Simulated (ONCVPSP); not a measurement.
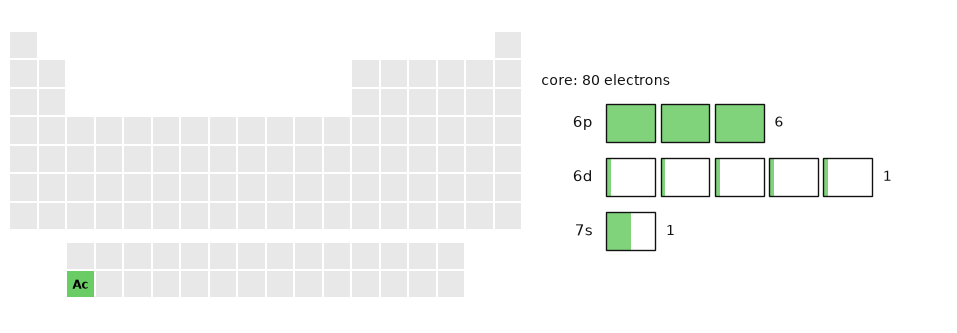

**Figure 1.** Left, the place of actinium in the periodic table; right, the valence shells of the reference configuration: a box for each of the 2l + 1 orbitals, shaded by the share of the shell that is filled, with the electron count at the right.

Ac: pseudopotential generation

- system: actinium (Ac, Z = 89), core [Xe] 4f14 5d10 6s2, reference valence 6p6 6d1 7s1 (an ion of charge +1), valence charge 9.
- method: ONCV potential, PBE, scalar-relativistic, made with ONCVPSP 4.0.1

## Input
```
# ATOM AND REFERENCE CONFIGURATION
# atsym  z   nc   nv     iexc    psfile
  Ac 89.00   14    3        4      upf
#
#   n    l    f
    1    0    2.00
    2    0    2.00
    2    1    6.00
    3    0    2.00
    3    1    6.00
    3    2   10.00
    4    0    2.00
    4    1    6.00
    4    2   10.00
    4    3   14.00
    5    0    2.00
    5    1    6.00
    5    2   10.00
    6    0    2.00
    6    1    6.00
    6    2    1.00
    7    0    1.00
#
# PSEUDOPOTENTIAL AND OPTIMIZATION
# lmax
    3
#
#   l,   rc,      ep,       ncon, nbas, qcut
    0    3.55    0.00    4    9    1.40
    1    3.05    0.00    4    7    5.10
    2    3.20    0.00    3    7    3.10
    3    3.70    0.03    4    9    2.90
#
# LOCAL POTENTIAL
# lloc, lpopt,  rc(5),   dvloc0
    4    5    2.35    0.00
#
# VANDERBILT-KLEINMAN-BYLANDER PROJECTORs
# l, nproj, debl
    0    1    3.30
    1    1    1.20
    2    3    1.00
    3    2    3.00
#
# MODEL CORE CHARGE
# icmod, fcfact, rcfact
    0    0.00    0.00
#
# LOG DERIVATIVE ANALYSIS
# epsh1, epsh2, depsh
   -2.00    5.00    0.02
#
# OUTPUT GRID
# rlmax, drl
    6.00    0.01
#
# TEST CONFIGURATIONS
# ncnf
    4
# nvcnf
#   n    l    f
    3
    6    1    6.00
    6    2    1.00
    7    0    2.00
#
    3
    6    1    6.00
    6    2    1.00
    7    0    0.00
#
    3
    6    1    6.00
    6    2    0.00
    7    0    0.00
#
    4
    6    1    6.00
    6    2    1.00
    7    0    0.00
    5    3    1.00
#
```

Run as:
```bash
oncvpsp.x < Ac.dat > Ac.out
```

## The program's output (extracts)
```
ONCVPSP  (Optimized Norm-Conservinng Vanderbilt PSeudopotential)
scalar-relativistic version 4.0.1

#   n    l    f        energy (Ha)
    1    0    2.00    -3.9369744E+03
    2    0    2.00    -7.2696092E+02
    2    1    6.00    -6.1017720E+02
    3    0    2.00    -1.8144124E+02
    3    1    6.00    -1.4875268E+02
    3    2   10.00    -1.1902523E+02
    4    0    2.00    -4.5245513E+01
    4    1    6.00    -3.4559392E+01
    4    2   10.00    -2.3338528E+01
    4    3   14.00    -1.1266931E+01
    5    0    2.00    -9.8710947E+00
    5    1    6.00    -6.6498399E+00
    5    2   10.00    -3.1581361E+00
    6    0    2.00    -1.7040778E+00
    6    1    6.00    -9.5085297E-01
    6    2    1.00    -2.7369279E-01
    7    0    1.00    -3.1870128E-01

Reference configufation results
  iterations    23
  all-electron total energy (Ha)   -2.57036466D+04

Begin loop to  construct optimized pseudo wave functions
and semi-local pseudopoentials for all angular momenta

Calculating optimized projector #   1

 for l=   0

    Fraction of norm inside rc  0.380936
    Optimizing pswf for qcut=   1.40 a_B^-1,  ecut=   0.98 Ha
    Residual kinetic energy error=  8.11D-03 Ha

    Energy error per electron        Cutoff
         Ha          eV             Ha
         0.01000     0.27211        0.85
         0.00100     0.02721        4.53
         0.00010     0.00272       16.31
         0.00001     0.00027       19.58

Calculating optimized projector #   1

 for l=   1

    Fraction of norm inside rc  0.936471
    Optimizing pswf for qcut=   5.10 a_B^-1,  ecut=  13.02 Ha
    Residual kinetic energy error=  4.57D-08 Ha

    Energy error per electron        Cutoff
         Ha          eV             Ha
         0.01000     0.27211        2.89
         0.00100     0.02721        4.33
         0.00010     0.00272        8.11
         0.00001     0.00027        9.75

   Wellstate for l =  2  n =  8
     eigenvalue =   0.7263
     asymptotic potential =   1.2263
     half-point radius =  6.6030

   Wellstate for l =  2  n =  9
     eigenvalue =   1.7263
     asymptotic potential =   2.2263
     half-point radius =  6.0437

Calculating optimized projector #   1

 for l=   2

    Fraction of norm inside rc  0.571329
    Optimizing pswf for qcut=   3.10 a_B^-1,  ecut=   4.82 Ha
    Residual kinetic energy error=  5.60D-05 Ha

    Energy error per electron        Cutoff
         Ha          eV             Ha
         0.01000     0.27211        2.72
         0.00100     0.02721        3.70
         0.00010     0.00272        4.77
         0.00001     0.00027        9.19

Calculating optimized projector #   2

 for l=   2

    Fraction of norm inside rc  0.148287
    Optimizing pswf for qcut=   3.10 a_B^-1,  ecut=   4.82 Ha
    Residual kinetic energy error=  3.78D-04 Ha

    Energy error per electron        Cutoff
         Ha          eV             Ha
         0.01000     0.27211        3.29
         0.00100     0.02721        4.40
         0.00010     0.00272        5.82
         0.00001     0.00027       10.15

Calculating optimized projector #   3

 for l=   2

    Fraction of norm inside rc  0.179002
    Optimizing pswf for qcut=   3.10 a_B^-1,  ecut=   4.82 Ha
    Residual kinetic energy error=  7.98D-04 Ha

    Energy error per electron        Cutoff
         Ha          eV             Ha
         0.01000     0.27211        3.98
         0.00100     0.02721        4.93
         0.00010     0.00272        8.06
         0.00001     0.00027       18.12

WARNING wellstate: localized bound state found for n= 5 l= 3
WARNING this state with energy -0.20564628
WARNING will be used for the first projector

   Wellstate for l =  3  n = 10
     eigenvalue =   2.7944
     asymptotic potential =   3.2944
     half-point radius =  6.7590

Calculating optimized projector #   1

 for l=   3

    Fraction of norm inside rc  0.933394
    Optimizing pswf for qcut=   2.90 a_B^-1,  ecut=   4.22 Ha
    Residual kinetic energy error=  4.88D-02 Ha

    Energy error per electron        Cutoff
         Ha          eV             Ha
         0.01000     0.27211       12.04
         0.00100     0.02721       24.96
         0.00010     0.00272       30.94
         0.00001     0.00027       46.89

Calculating optimized projector #   2

 for l=   3

    Fraction of norm inside rc  0.190100
    Optimizing pswf for qcut=   2.90 a_B^-1,  ecut=   4.22 Ha
    Residual kinetic energy error=  6.46D-02 Ha

    Energy error per electron        Cutoff
         Ha          eV             Ha
         0.01000     0.27211        9.39
         0.00100     0.02721       29.77
         0.00010     0.00272       35.66
         0.00001     0.00027       49.26

Construct Vanderbilt / Kleinmman-Bylander projectors

B matrix Hermiticity error, ll=   2
   1   2   -4.9670E-05
   1   3    8.2386E-05
   2   3    4.8703E-05

  Orthonormal projector coefficients  2.2386E+00  5.4832E-01  7.9202E-02

B matrix Hermiticity error, ll=   3
   1   2    2.0547E-04

  Orthonormal projector coefficients  2.0778E+00 -1.5892E+00

Pseudoatom total energy  -17.991186

Diagnostic tests using Vanderbilt-Kleinman-Bylander pseudopotentials
  1 or more projectors used as specified by nproj input data

   l    rcore       rmatch      e in        delta e   norm test  slope test

   0   3.5552566   3.6632018  -0.3187013  -0.0000002   1.0000002   1.0000236

   1   3.0614095   3.1543605  -0.9508530  -0.0000001   0.9999992   0.9999993

   2   3.2114804   3.3089879  -0.2736928  -0.0000052   1.0000318   0.9999814
   2   3.2114804   3.3089879   0.7263072   0.0000193   1.0001342   1.0001342
   2   3.2114804   3.3089879   1.7263072   0.0000181   1.0001824   1.0001824

   3   3.7072921   3.8198536  -0.2056463  -0.0000021   0.9996288   0.9996217
run_diag: lschvkbbe ERROR   2   6   3  60  2.79435371E+00  3.12378909E+00
   3   3.7072921   3.8198536   2.7943537   0.3294354   0.9438176  11.1858398

 Testing for bound ghosts
   n   l    E NL Schr. Eq   E Basis Diag.   E Cutoff

       0                       -2.119703     20.61  WARNING - GHOST(-)
   1   0       -0.318702       -0.318471     20.61

   2   1       -0.950853       -0.950853     16.71

   3   2       -0.273698       -0.273365     33.37

   4   3       -0.205648       -0.205568     35.97

 Testing for highly-localized positive-energy ghosts
       l    <radius>/rc     E Basis Diag.   E Cutoff

       3        0.866539        3.070945     35.97  WARNING - GHOST(+)

Test configuration 0

   n   l     f        eae           eps        diff
   1   0  2.0000-3936.97444227
   2   0  2.0000 -726.96091656
   2   1  6.0000 -610.17719622
   3   0  2.0000 -181.44124361
   3   1  6.0000 -148.75267554
   3   2 10.0000 -119.02522792
   4   0  2.0000  -45.24551349
   4   1  6.0000  -34.55939204
   4   2 10.0000  -23.33852785
   4   3 14.0000  -11.26693063
   5   0  2.0000   -9.87109469
   5   1  6.0000   -6.64983989
   5   2 10.0000   -3.15813610
   6   0  2.0000   -1.70407783
   6   1  6.0000   -0.95085297   -0.95085307   -1.02D-07
   6   2  1.0000   -0.27369279   -0.27369804   -5.25D-06
   7   0  1.0000   -0.31870128   -0.31870151   -2.33D-07

    Total energies and differences
      AE_ref= -2.57036466D+04  AE_tst= -2.57036466D+04  dif=  0.00D+00
      PS_ref= -1.79911865D+01  PS_tst= -1.79911865D+01  dif=  1.42D-14
      PSP excitation error= -1.42D-14

Test configuration 1

   n   l     f        eae           eps        diff
   1   0  2.0000-3936.75964276
   2   0  2.0000 -726.74668647
   2   1  6.0000 -609.96296862
   3   0  2.0000 -181.22699204
   3   1  6.0000 -148.53842503
   3   2 10.0000 -118.81100840
   4   0  2.0000  -45.03128508
   4   1  6.0000  -34.34518221
   4   2 10.0000  -23.12434158
   4   3 14.0000  -11.05274549
   5   0  2.0000   -9.65715540
   5   1  6.0000   -6.43603385
   5   2 10.0000   -2.94468589
   6   0  2.0000   -1.49158693
   6   1  6.0000   -0.73944880   -0.74157086   -2.12D-03
   6   2  1.0000   -0.08277037   -0.08337657   -6.06D-04
   7   0  2.0000   -0.14497874   -0.14526480   -2.86D-04

    Total energies and differences
      AE_ref= -2.57036466D+04  AE_tst= -2.57038766D+04  dif= -2.30D-01
      PS_ref= -1.79911865D+01  PS_tst= -1.82214739D+01  dif= -2.30D-01
      PSP excitation error=  2.53D-04

Test configuration 2

   n   l     f        eae           eps        diff
   1   0  2.0000-3937.22573634
   2   0  2.0000 -727.21147405
   2   1  6.0000 -610.42774363
   3   0  2.0000 -181.69177052
   3   1  6.0000 -149.00319744
   3   2 10.0000 -119.27572272
   4   0  2.0000  -45.49592035
   4   1  6.0000  -34.80975974
   4   2 10.0000  -23.58885545
   4   3 14.0000  -11.51725124
   5   0  2.0000  -10.12084807
   5   1  6.0000   -6.89931924
   5   2 10.0000   -3.40697541
   6   0  2.0000   -1.95050922
   6   1  6.0000   -1.19388860   -1.19134915    2.54D-03
   6   2  1.0000   -0.49092224   -0.48985366    1.07D-03

    Total energies and differences
      AE_ref= -2.57036466D+04  AE_tst= -2.57032332D+04  dif=  4.13D-01
      PS_ref= -1.79911865D+01  PS_tst= -1.75779009D+01  dif=  4.13D-01
      PSP excitation error=  1.38D-04

Test configuration 3

psatom: WARNING lschvkbb convergence error n,l,iter=   1   0  48
ea(ii),et,emin,emax -6.958518E-01 -7.070765E-01 -7.070765E-01 -7.070765E-01
run_config: WARNING for fully non-local PS atom, stg. 1
 WARNING no output for configuration 4

Test configuration 4

   n   l     f        eae           eps        diff
   1   0  2.0000-3936.83578673
   2   0  2.0000 -726.81501533
   2   1  6.0000 -610.03184993
   3   0  2.0000 -181.28753197
   3   1  6.0000 -148.59900522
   3   2 10.0000 -118.87194669
   4   0  2.0000  -45.09265318
   4   1  6.0000  -34.40671318
   4   2 10.0000  -23.18578397
   4   3 14.0000  -11.11337984
   5   0  2.0000   -9.71806416
   5   1  6.0000   -6.49872666
   5   2 10.0000   -3.01257283
   6   0  2.0000   -1.59288128
   6   1  6.0000   -0.86073080   -0.86914186   -8.41D-03
   6   2  1.0000   -0.22586275   -0.22170715    4.16D-03
   5   3  1.0000   -0.11202079   -0.14187346   -2.99D-02

    Total energies and differences
      AE_ref= -2.57036466D+04  AE_tst= -2.57035008D+04  dif=  1.46D-01
      PS_ref= -1.79911865D+01  PS_tst= -1.78661250D+01  dif=  1.25D-01
      PSP excitation error=  2.07D-02
```

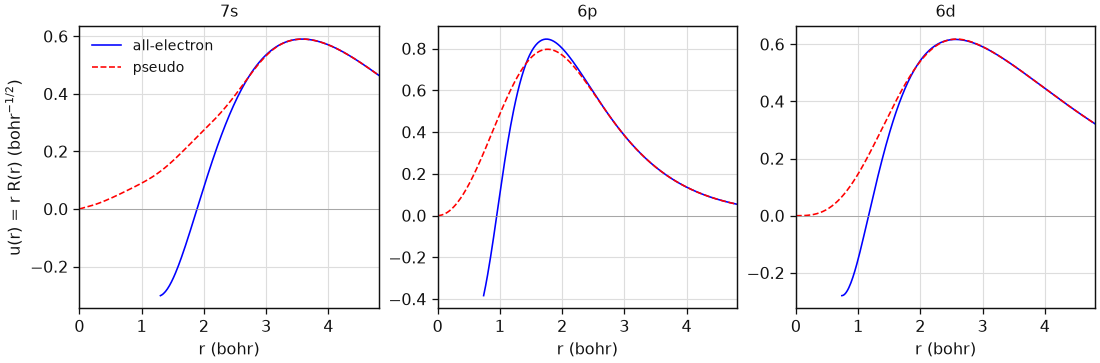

**Figure 2.** Pseudo-waves (dashed) against the all-electron radial functions (solid). The innermost oscillations of some all-electron curves aren't drawn. Reference configuration 6p6 6d1 7s1.

- Matching radii: 7s at 3.55 bohr; 6p at 3.05 bohr; 6d at 3.20 bohr. The curves merge smoothly, so the plot gives these only roughly.
- Nodes of the pseudo-waves: 7s has no node; 6p has no node; 6d has no node.
- Cutoffs needed: 4.5 Ha (loose) and 16 Ha (tight), as the cutoffs at which the residual kinetic energy of the hardest occupied pseudo-wave falls to 1 and 0.1 mHa per electron. The potential isn't sound: its ghost test gives GHOST(-) flagged for s at -57.7 eV; GHOST(+) flagged for f at 83.6 eV.

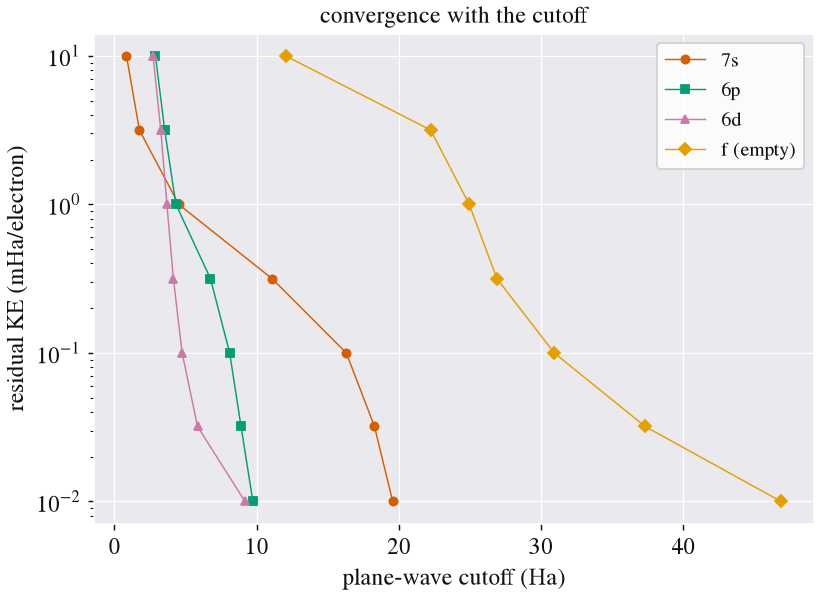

**Figure 3.** Residual kinetic energy of the pseudo-waves (the first of each channel, and further valence shells) beyond the plane-wave cutoff, as the generator prints it.

- Cutoffs for the occupied states: 4.5 Ha for 1 mHa and 16 Ha for 0.1 mHa per electron. The first is set by 7s.
- Cutoffs for 1 mHa per electron: f (empty): 25 Ha; 7s: 4.5 Ha; 6p: 4.3 Ha; 6d: 3.7 Ha.
- Hardest wave at 1 mHa per electron: f (empty), with rc = 3.70 bohr and qcut = 2.9 1/bohr. The optimisation minimises, but can't always remove, the kinetic energy above qcut²/2 = 4.2 Ha, and a larger rc would as a rule soften the wave at some cost in transferability.

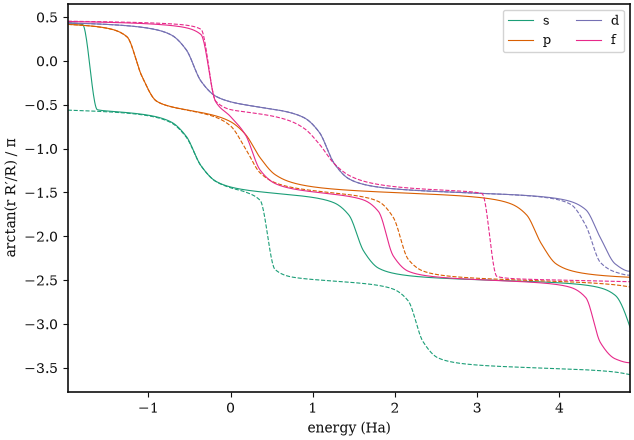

**Figure 4.** Unwrapped phase arctan(r R′/R) in units of π against energy, all-electron (solid) and pseudo (dashed); the pseudo phase is matched to the all-electron one at the reference energy. Here R(r) is the radial function. A near-vertical step is a level narrower than the spacing of the points behind the curves.

- Ghost states: Going away from the reference energies, the phases part by more than π/2 in: s at about 0.5 Ha (above its reference energy, pseudo phase lower); s at about -1.7 Ha (below its reference energy, pseudo phase lower, at the 6s core level, which only the all-electron atom has); p at about 2.1 Ha (above its reference energy, pseudo phase lower); f at about 0.3 Ha (above its reference energy, pseudo phase higher). Such a step is either a state that only one of the two atoms has or an ordinary level shifted in energy. The separate test gives: GHOST(-) flagged for s at -57.7 eV; GHOST(+) flagged for f at 83.6 eV. The bound ghosts lie below the range of the plot.
- Range over which the phases agree within 0.05 rad: s: between about -1.6 and 0.1 Ha; p: up to about -0.2 Ha; d: up to about 4.0 Ha; f: between about -0.2 and -0.2 Ha.

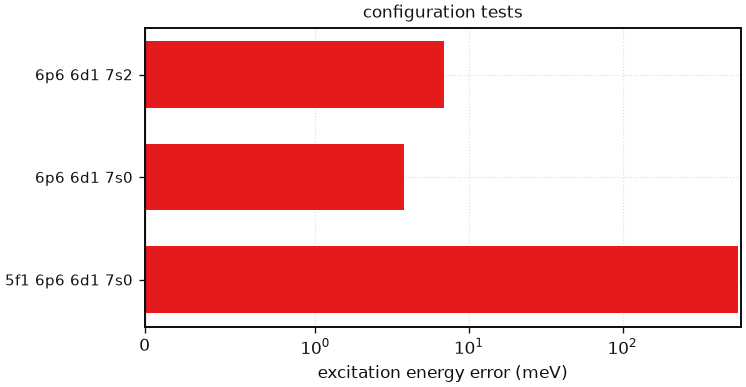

**Figure 5.** Errors, all-electron minus pseudo, of the energies of valence configurations relative to the unpolarised reference 6p6 6d1 7s1. Not all tests gave a result: 1 of 4 tests not solved.

- Worst configuration: 5f1 6p6 6d1 7s0 (charge +1): the error is +563 meV on an all-electron energy of +3.97 eV relative to the reference, or 14 %.
- Configurations within 10 meV and within 50 meV: 2 and 2 of 3.

## Summary

- outcome: generated, with a ghost state
- cutoffs needed: 4.5 Ha and 16 Ha (the cutoffs at which the residual kinetic energy of the hardest occupied pseudo-wave falls to 1 and 0.1 mHa per electron); the channels without a valence shell are harder: f needs 25 Ha for 1 mHa
- ghost test: GHOST(-) flagged for s at -57.7 eV; GHOST(+) flagged for f at 83.6 eV
- configuration tests: 1 of 4 tests not solved
- largest excitation error among the tests solved: +563 meV (all-electron minus pseudo) for 5f1 6p6 6d1 7s0
- range over which the phases arctan(r R′/R) at the test radius agree within 0.05 rad (a looser test near the poles than one of phase shifts): s: between about -1.6 and 0.1 Ha; p: up to about -0.2 Ha; d: up to about 4.0 Ha; f: between about -0.2 and -0.2 Ha
- hardware: 1 CPU thread, shared host
- wall time: 4.5 s

## Notes

The potential has a bound ghost state, so it can't be used as it stands. An excitation error of 563 meV in its own tests makes this a poorly transferable potential. Warnings of the program, in the generation or the tests: wellstate: localized bound state found for n= 5 l= 3; psatom: WARNING lschvkbb convergence error n,l,iter= 1 0 48.
